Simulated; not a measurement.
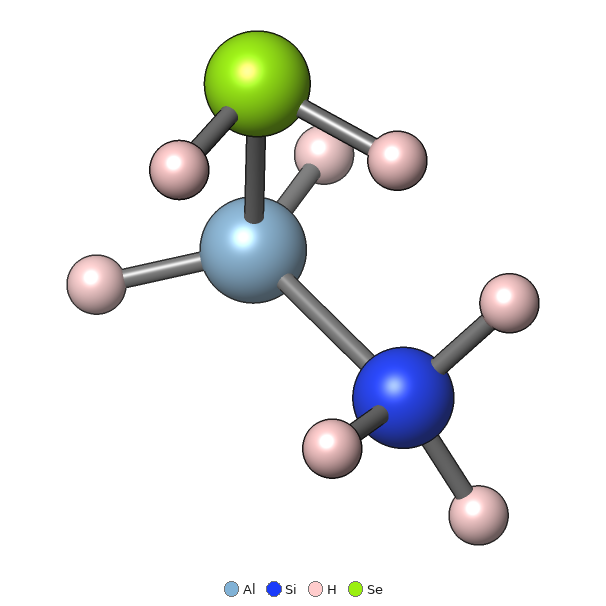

Simulated data, not a measurement (program: the program).

The picture shows a molecular structure as a ball-and-stick model.

Geometry: start.

Question: What is the molecular formula?

Answer: AlH7SeSi, 10 atoms: 1 aluminium, 7 hydrogen, 1 selenium and 1 silicon.

Question: Count the bonded pairs by element.

Answer: 3 Si–H, 2 Al–H, 2 Se–H, 1 Al–Si, 1 Al–Se. Sticks follow a distance rule.

Cost: the PBE0-D4/def2-SVP run behind this (10 atoms in its input) took 57 s on 4 threads of Arm Neoverse V2. The host was shared, so the time is rough. The program was a development build.
